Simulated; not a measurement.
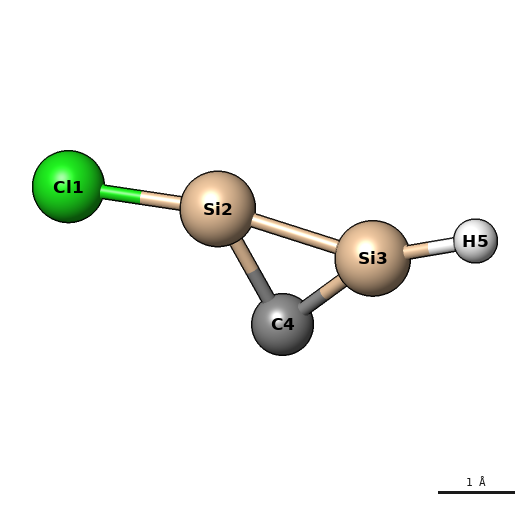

The view is orthographic, and the bar gives the scale. The geometry was computed by an optimisation with PBE-D4/def2-SVP. No frequency run is at hand to confirm it as a minimum.

Give an XYZ file in the frame of the picture: x to the right, y up, z towards the viewer, origin at the mean of the atomic positions.

```xyz
5
CHClSi2
Cl  -2.84   0.76  -0.65
Si  -0.87   0.46  -0.03
Si   1.18  -0.19   0.33
C   -0.01  -1.07  -0.61
H    2.54   0.04   0.96
```

Time and hardware: the calculation behind this (5 atoms in its input) took 12 s (wall time) on 2 threads of Arm Neoverse V1. The host was shared with other jobs. The program was a development build.
